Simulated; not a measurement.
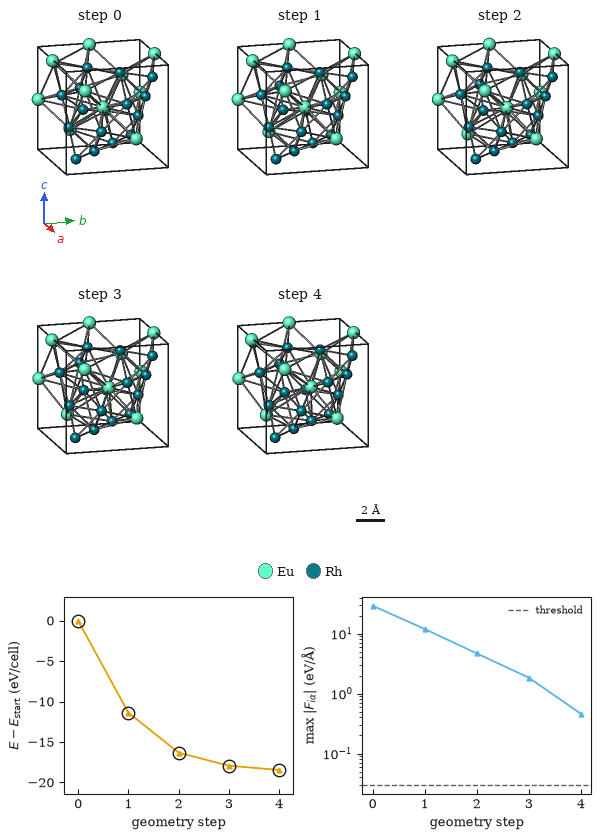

Frames of a relaxation of a defect cell of composition Eu$_{8}$Rh$_{17}$, marked on the history of the run. The picture is a ball-and-stick view of the cell of the calculation (origin shifted), seen slightly off an axis.

Atoms near the defect were shaken at random by about 0.05 Å in each direction, so part of the fall in energy undoes that.

Computed with an electronic-structure code, DFT PBE, scalar-relativistic, plane waves, PAW. Set-up: plane-wave cutoff 420 eV; k-point mesh 3 × 3 × 3; occupations gaussian; smearing width 0.05 eV; collinear spin; atoms relaxed in a fixed cell; force threshold 0.03 eV/Å; at most 40 steps.

> Describe the path.

The run was cut off at its time limit before the relaxation converged, so the last structure is only a point on the way. After 4 geometry steps the energy has fallen by 18.453 eV per cell of the calculation. The largest force component goes from 29 to 0.46 eV/Å. The largest move is that of an Eu atom, 0.72 Å roughly along [1 1 0]. Largest moves by element: Eu 0.72 Å, Rh 0.37 Å. The cell doesn't change. Near-neighbour distances that change, for instance: Eu–Eu 3.319 → 4.508 Å, Eu–Rh 2.992 → 3.872 Å, Eu–Rh 3.108 → 3.848 Å, Eu–Rh 3.109 → 3.805 Å. Bonds break, among them: Eu–Eu (3.32 → 4.51 Å). The run took 43 min on 8 threads of Arm Neoverse V1, with other jobs on the host, peak memory 6.4 GiB. From step 0 to 1: an Eu atom moves most (0.19 Å), energy −11.365 eV per cell of the calculation. From step 1 to 2: an Eu atom moves most (0.19 Å), energy −4.946 eV per cell of the calculation. From step 2 to 3: an Eu atom moves most (0.20 Å), energy −1.623 eV per cell of the calculation. From step 3 to 4: a Rh atom moves most (0.20 Å), energy −0.519 eV per cell of the calculation.

| step | E − E(0), meV/atom | largest force component, eV/Å |
| --- | --- | --- |
| 0 | 0.00 | 29.2091 |
| 1 | -454.62 | 11.9486 |
| 2 | -652.48 | 4.6805 |
| 3 | -717.39 | 1.8418 |
| 4 | -738.13 | 0.4612 |

Limits of the set-up: the periodic images lie only 7.6 Å apart, so the values are limited by the cell's size; 4f states are treated without a Hubbard U.
